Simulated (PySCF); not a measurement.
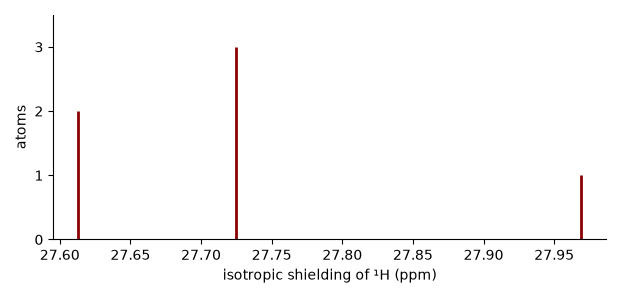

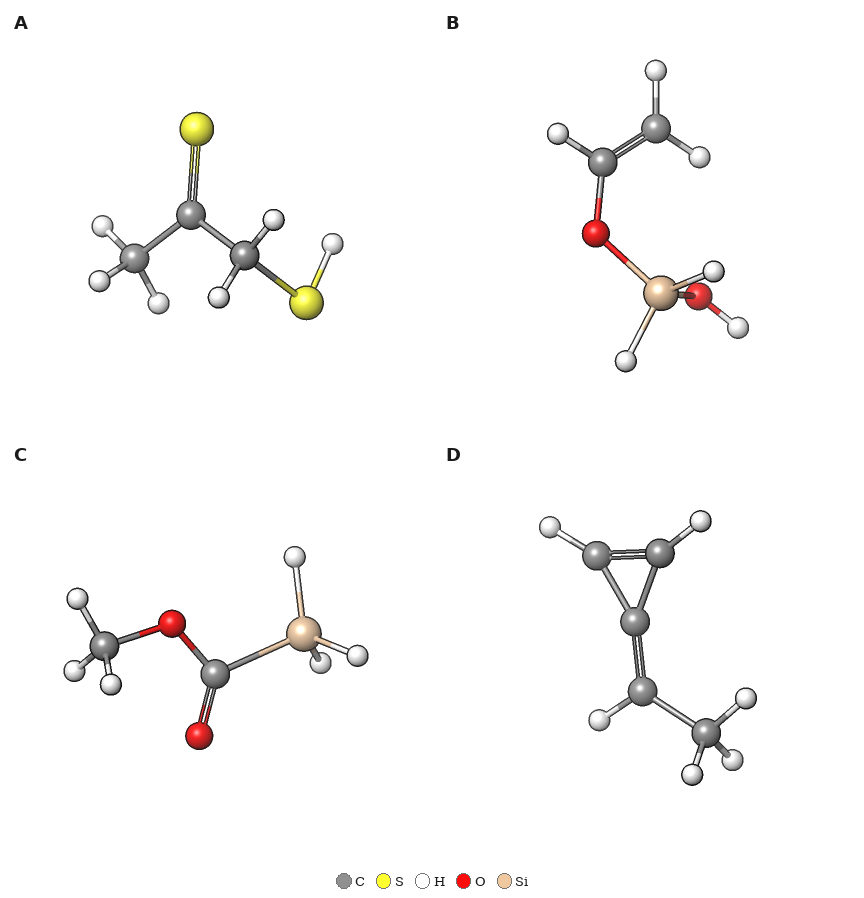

The sticks are computed shieldings of one of the molecules, for one fixed geometry (GFN2-xTB) with near-equal lines merged to their mean. Low shielding means a high chemical shift. Method: GIAO PBE0/pcSseg-1 NMR shielding, non-relativistic, gas phase (PySCF 2.14.0).

Match the spectrum to a structure.

Answer. C, `COC(=O)[SiH3]`. Its 6 H atoms give lines at 27.61 (2 atoms), 27.72 (3 atoms), 27.97 ppm.

The geometry is semi-empirical. Around Si such bond lengths and angles can be off by a tenth of an ångström or more and by several degrees, and values that hang on the shape move with them.

Cost: 4 timed runs behind this (PBE0/pcSseg-1 NMR shielding; inputs of 11 atoms) needed 6.8 to 11 s of wall time each, on one thread (processor not recorded).
